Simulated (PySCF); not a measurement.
# CH9Ge2NSi: a tour of settings, part 2 of 2

PySCF 2.14.0. Atoms count from 0. The steps go on from the part before.

## Step 5: Ultraviolet spectrum: KT3/def2-SVPD

The job: settings as JSON, then the geometry in Å.

```
{"job": {"kind": "uv", "xc": "KT3", "basis": "def2-SVPD", "nstates": 1, "ntriplets": 2, "tda": false, "scf": {"max_cycle": 1}}, "charge": 0, "multiplicity": 1}
C      2.238852    -1.343289     0.056228
N      2.228657    -0.586955    -0.937086
Ge     1.041345     0.785186    -1.249917
Ge    -0.658150     1.112176     0.443296
Si    -2.418791    -0.427707     0.648313
H      1.530883    -1.288132     0.897260
H      2.992093    -2.125208     0.130728
H      1.974640     1.942538    -1.521841
H      0.511691     0.409095    -2.616696
H      0.087016     1.282022     1.758387
H     -1.154639     2.531544     0.264890
H     -1.881034    -1.757650     0.947503
H     -3.323643    -0.034649     1.727382
H     -3.169598    -0.499444    -0.605459
```

Method: TDDFT KT3/def2-SVPD, vertical, gas phase, core orbitals frozen in the response.

Log:

```text
final grid: 108552 points
cycle   1  E = -4560.8114283546  dE = -1.016e+00  |g| = 4.477e-01  |ddm| = 5.066e+00
SCF not converged, last energy = -4560.8114283546
```

Run time: 5.3 s. Hardware: 1 thread of Intel Xeon 6975P-C, shared host; peak memory 0.66 GiB.

**What went wrong.** The cap of 1 cycle ended the SCF at a gradient of 4.5e-01. The remedy is to raise the cap. Numbers printed on the way are no properties of the molecule.

## Step 6: Spin-spin couplings: PBE0/cc-pVDZ

Same as in step 5 but for these lines:

```diff
@@ -1,2 +1,2 @@
-{"job": {"kind": "uv", "xc": "KT3", "basis": "def2-SVPD", "nstates": 1, "ntriplets": 2, "tda": false, "scf": {"max_cycle": 1}}, "charge": 0, "multiplicity": 1}
+{"job": {"kind": "j", "xc": "PBE0", "basis": "cc-pVDZ"}, "charge": 0, "multiplicity": 1}
 C      2.238852    -1.343289     0.056228
```

With the program's defaults for keys left out, this is: PBE0/cc-pVDZ indirect spin-spin coupling, non-relativistic, gas phase.

Log:

```text
coarse grid: 53792 points
cycle   1  E = -4540.8768095763  dE = -9.101e-01  |g| = 3.919e-01  |ddm| = 6.628e+00
cycle   2  E = -4540.7989721953  dE =  7.784e-02  |g| = 6.865e-01  |ddm| = 1.652e+00
cycle   3  E = -4540.9124497104  dE = -1.135e-01  |g| = 8.629e-02  |ddm| = 1.024e+00
cycle   4  E = -4540.9139852607  dE = -1.536e-03  |g| = 2.808e-02  |ddm| = 1.906e-01
cycle   5  E = -4540.9142051431  dE = -2.199e-04  |g| = 5.356e-03  |ddm| = 7.770e-02
cycle   6  E = -4540.9142139591  dE = -8.816e-06  |g| = 1.277e-03  |ddm| = 1.299e-02
final grid: 108552 points
cycle   7  E = -4540.9142278782  dE = -1.774e-08  |g| = 1.343e-03  |ddm| = 6.397e-03
cycle   8  E = -4540.9142276235  dE =  2.547e-07  |g| = 1.710e-03  |ddm| = 5.915e-03
cycle   9  E = -4540.9142284094  dE = -7.860e-07  |g| = 4.040e-04  |ddm| = 2.990e-03
cycle  10  E = -4540.9142284492  dE = -3.982e-08  |g| = 3.091e-05  |ddm| = 5.994e-04
cycle  11  E = -4540.9142284495  dE = -2.492e-10  |g| = 5.470e-06  |ddm| = 8.559e-05
converged SCF energy = -4540.9142284495

Indirect spin-spin couplings (Hz)
  i      j    bonds     total        FC       PSO       DSO        SD
  0 C    1 N    1    -13.363   -19.182     7.640    -0.096    -1.725
  0 C    4 Si   4      0.257     0.246     0.000     0.002     0.009
  0 C    5 H    1    144.910   144.418    -0.513     1.005         -
  0 C    6 H    1    159.541   159.228    -0.530     0.843         -
  0 C    7 H    3      4.761     5.208     0.141    -0.588         -
  0 C    8 H    3      4.915     5.339     0.138    -0.562         -
  0 C    9 H    4      0.176     0.068    -0.071     0.179         -
  0 C   10 H    4      0.222     0.730     0.055    -0.563         -
  0 C   11 H    5      0.160     0.022    -0.062     0.200         -
  0 C   12 H    5     -0.285    -0.150     0.025    -0.160         -
  1 N    4 Si   3      0.188     0.215     0.008    -0.013    -0.022
  1 N    5 H    2      3.009     1.773     1.350     0.122    -0.237
  1 N    6 H    2     -8.968   -10.341     1.455     0.135    -0.217
  1 N    7 H    2     -1.874    -2.128     0.140     0.115    -0.001
  1 N    8 H    2     -1.770    -2.000     0.127     0.104    -0.001
  1 N    9 H    3     -0.271    -0.332     0.012     0.037     0.013
  1 N   10 H    3     -0.129    -0.416     0.001     0.291    -0.005
  4 Si   5 H    5     -0.566    -0.543     0.081    -0.130     0.026
  4 Si   6 H    5     -0.328    -0.377    -0.061     0.101     0.008
  4 Si   7 H    3     -7.911    -8.303    -0.057     0.453    -0.004
  4 Si   8 H    3      0.932     0.862    -0.012     0.060     0.022
  4 Si   9 H    2     -2.467    -2.756     0.013     0.337    -0.061
  4 Si  10 H    2     -1.963    -2.265     0.005     0.360    -0.062
  4 Si  11 H    1   -180.372  -180.253     0.552    -0.325    -0.345
  4 Si  12 H    1   -186.036  -185.931     0.566    -0.305    -0.365
  4 Si  13 H    1   -183.061  -182.946     0.563    -0.318    -0.359
  5 H    6 H    2     15.227    15.466     2.361    -2.600         -
  5 H    7 H    4     -3.059    -1.405     0.524    -2.178         -
  5 H    8 H    4     -3.161    -1.592     0.509    -2.078         -
  5 H    9 H    5      1.349    -0.148    -0.755     2.251         -
  5 H   10 H    5     -2.249    -0.045     0.172    -2.375         -
  5 H   11 H    6      1.101     0.087    -0.703     1.717         -
  5 H   13 H    6     -0.363    -0.011    -0.019    -0.333         -
  6 H    7 H    4     -1.829    -0.920     0.749    -1.657         -
  6 H    8 H    4     -2.245    -1.377     0.744    -1.612         -
  6 H   10 H    5     -1.531    -0.177     0.519    -1.873         -
  6 H   11 H    6      0.269     0.051     0.166     0.052         -
  6 H   12 H    6     -0.160     0.282     0.309    -0.751         -
  6 H   13 H    6     -0.360    -0.009     0.311    -0.663         -
  7 H    8 H    2     -3.743    -1.028     0.489    -3.204         -
  7 H    9 H    3     -1.865    -1.005     0.142    -1.002         -
  7 H   10 H    3     -0.838    -0.661     0.052    -0.229         -
  7 H   11 H    4     -2.051    -0.426     0.302    -1.927         -
  7 H   12 H    4      1.735     3.135     0.289    -1.689         -
  7 H   13 H    4     -1.908    -0.484     0.242    -1.665         -
  8 H    9 H    3      5.737     9.177     0.483    -3.923         -
  8 H   10 H    3     -2.253    -0.914     0.214    -1.553         -
  8 H   12 H    4     -1.070    -0.128     0.239    -1.180         -
  8 H   13 H    4      0.500    -0.066    -0.137     0.704         -
  9 H   10 H    2    -11.733   -10.144     0.476    -2.065         -
  9 H   11 H    3     -0.933    -0.506     0.134    -0.562         -
  9 H   12 H    3     -0.394    -0.118     0.117    -0.393         -
  9 H   13 H    3      8.072    10.543     0.462    -2.933         -
 10 H   11 H    3      8.383    10.888     0.466    -2.971         -
 10 H   12 H    3     -0.280     0.027     0.135    -0.441         -
 10 H   13 H    3     -1.052    -0.529     0.171    -0.694         -
 11 H   12 H    2     -3.306    -2.211     0.604    -1.699         -
 11 H   13 H    2     -4.313    -3.268     0.590    -1.635         -
 12 H   13 H    2     -3.100    -1.959     0.623    -1.763         -
```

It took 29 s on 1 thread of Intel Xeon 6975P-C, shared host; peak memory 0.85 GiB.

This basis has no tight s functions, so the Fermi-contact terms are rough.

Beyond four bonds or across contacts, the largest of 1 Hz or more: H5–H10 -2.2 Hz, H6–H10 -1.5 Hz, H5–H9 1.3 Hz, H5–H11 1.1 Hz.

A choice of the couplings up to four bonds, sorted by the number of bonds, with means over like pairs; isotopes 13C, 1H, 15N, 29Si:

| pair | bonds | J (Hz) | Fermi contact (Hz) | dihedral (°) |
| --- | --- | --- | --- | --- |
| Si4–H11 | 1 | -183.2 | -183.0 | – |
| C0–H6 | 1 | 159.5 | 159.2 | – |
| C0–H5 | 1 | 144.9 | 144.4 | – |
| C0–N1 | 1 | -13.4 | -19.2 | – |
| H5–H6 | 2 | 15.2 | 15.5 | – |
| H9–H10 | 2 | -11.7 | -10.1 | – |
| N1–H6 | 2 | -9.0 | -10.3 | – |
| H7–H8 | 2 | -3.7 | -1.0 | – |
| H11–H12 | 2 | -3.6 | -2.5 | – |
| N1–H5 | 2 | 3.0 | 1.8 | – |
| Si4–H9 | 2 | -2.2 | -2.5 | – |
| N1–H7 | 2 | -1.8 | -2.1 | – |
| C0–H7 | 3 | 4.8 | 5.3 | 128 |
| Si4–H7 | 3 | -3.5 | -3.7 | – |
| H7–H10 | 3 | 2.4 | 4.3 | – |
| H9–H11 | 3 | 2.3 | 3.4 | – |
| H7–H9 | 3 | -2.1 | -1.0 | – |
| H5–H7 | 4 | -3.1 | -1.5 | – |
| H6–H7 | 4 | -2.0 | -1.1 | – |

Where two rows join the same classes of atoms, they are different kinds of pair (such as cis and trans), each a mean over its own pairs alone.

Means hide unlike values in this fixed geometry: Si4–H7 from -7.9 to 0.9 Hz; H7–H10 from -0.8 to 5.7 Hz; H9–H11 from -1.1 to 8.4 Hz. They hold only if the pairs exchange fast.

The spin-dipole term was solved for some atoms only; pairs without it lack that part.

The response was solved for the nuclei of C, H, N, Si alone, so couplings that need other nuclei can be missing.

Quadrupole couplings from the field gradients of the same density:

| atom | isotope | eQq/h (MHz) | η |
| --- | --- | --- | --- |
| Ge2 | 73Ge | -35.0 | 0.32 |
| Ge3 | 73Ge | -10.0 | 0.81 |
| N1 | 14N | -4.369 | 0.68 |

Shifts (PBE0/pcSseg-1, unscaled) and these couplings together give the proton spectrum at 400 MHz below.

1H NMR δ 8.74 (m, 1H), 8.64 (m, 1H), 5.31 (m, 2H), 3.74 (t, J = 2.3 Hz, 3H), 3.29 (q, J = 2.3 Hz, 2H). The letters are first-order; like nuclei with unlike couplings give more lines.

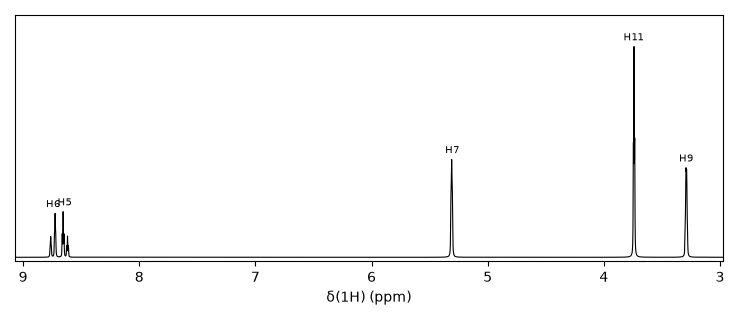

Simulated proton spectrum at 400 MHz, by exact diagonalisation of each spin system; lines 1.2 Hz wide, exchangeable protons uncoupled.

## Step 7: Results

The summary covers parts 1 to 2.

| quantity | value |
| --- | --- |
| 13C shifts against TMS (PBE0/pcSseg-1) | 171.6 ppm |
| 1H shifts against TMS (PBE0/pcSseg-1, means over atoms taken as alike) | 8.74, 8.64, 5.31, 3.74, 3.29 ppm |
| 15N shifts against NH3 (PBE0/pcSseg-1) | 431.3 ppm |
| 73Ge shifts against GeMe4 (PBE0/pcSseg-1) | -115, -420 ppm |
| 29Si shifts against TMS (PBE0/pcSseg-1) | -106.8 ppm |
| potential on the surface of density 0.002 e/bohr³, 1st and 99th percentile | -1.53 V and 1.07 V |
| lowest singlet (PBE0/def2-SVPD) | 4.15 eV (298 nm), f = 0.000 |
| brightest single state of those computed | state 3, 5.66 eV, f = 0.143 |
| lowest triplet | 3.49 eV |
| largest coupling of the table (PBE0/cc-pVDZ) | 1J(Si,H) Si4–H11, -183.2 Hz (mean over like pairs) |
| property runs in this session | 5, of which 2 failed and 0 gave unsound results |

In words: Single values in the summary come from the first sound run of each kind (PBE0/pcSseg-1; PBE0/def2-SVPD; PBE0/cc-pVDZ), which need not be the best level. At PBE0/pcSseg-1: Shielding is most anisotropic at N1 (span 876 ppm, paramagnetic term -496 ppm). By nearest atom (PBE0/pcSseg-1), the HOMO sits on N1 57 %; H5 10 % and the LUMO on C0 33 %; N1 32 %. The first singlet state (HOMO→LUMO 0.97) lies at 4.15 eV and is dark; of the 6 states computed, the strongest absorption comes from state 3 at 5.66 eV. The lowest triplet lies 0.66 eV below the lowest singlet (triplets in Tamm-Dancoff, singlets in full TDDFT). Of the pairs tabulated at PBE0/cc-pVDZ, Si4–H11 (mean over like pairs) couples most strongly (-183.2 Hz; Fermi contact -183.0 Hz). Couplings across rotatable bonds belong to this one conformer; where others are populated, the observed values are averages, and the simulated multiplets take (2 J gauche + J anti)/3 across rotating chain bonds. Spin-orbit coupling is left out, which matters for shieldings and couplings at and beside the heavy atoms. Couplings from bases without tight functions are rough.
